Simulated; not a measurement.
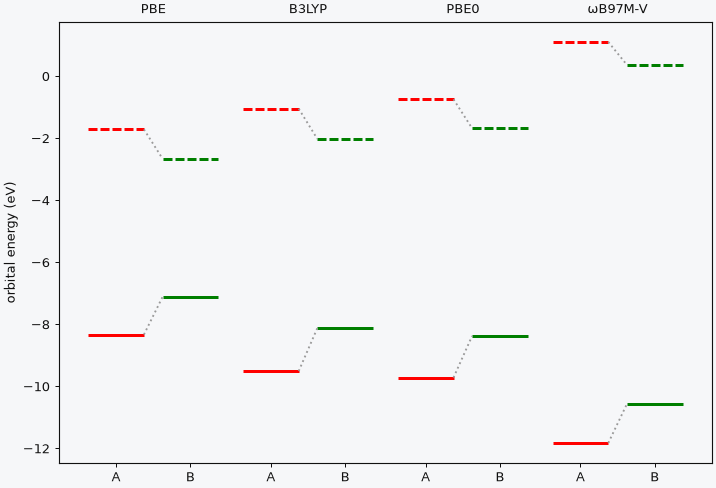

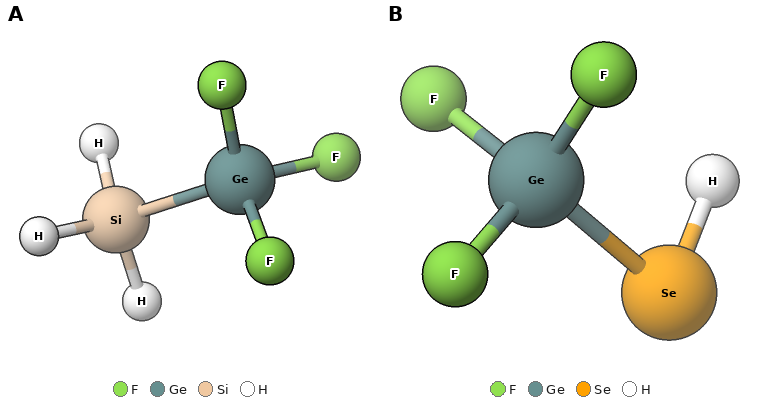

One change: A, GeSiH₃F₃ (SMILES [F][Ge]([F])([F])[SiH3]), becomes B, GeHSeF₃ (SMILES [F][Ge]([F])([F])[SeH]). SiH₃ on Ge is replaced by SeH. HOMO (solid) and LUMO (dashed) computed in def2-TZVPP at PBE0-D4/def2-TZVP geometries, both minima by their frequencies, gas phase. Empty levels above zero depend strongly on the basis.

### What does the change do to HOMO and LUMO?

PBE: the HOMO rises by 1.21 eV, the LUMO falls by 0.94 eV, and the separation goes from 6.61 to 4.46 eV. B3LYP: the HOMO rises by 1.38 eV, the LUMO falls by 0.97 eV, and the separation goes from 8.46 to 6.10 eV. PBE0: the HOMO rises by 1.34 eV, the LUMO falls by 0.94 eV, and the separation goes from 8.97 to 6.69 eV. ωB97M-V: the HOMO rises by 1.25 eV, the LUMO falls by 0.74 eV, and the separation goes from 12.93 to 10.94 eV.

### Do the functionals agree on the effect?

They agree on the direction for both levels; the HOMO shift lies between 1.21 and 1.38 eV and the LUMO shift between −0.97 and −0.74 eV, while the separations themselves differ by up to 6.5 eV between functionals.
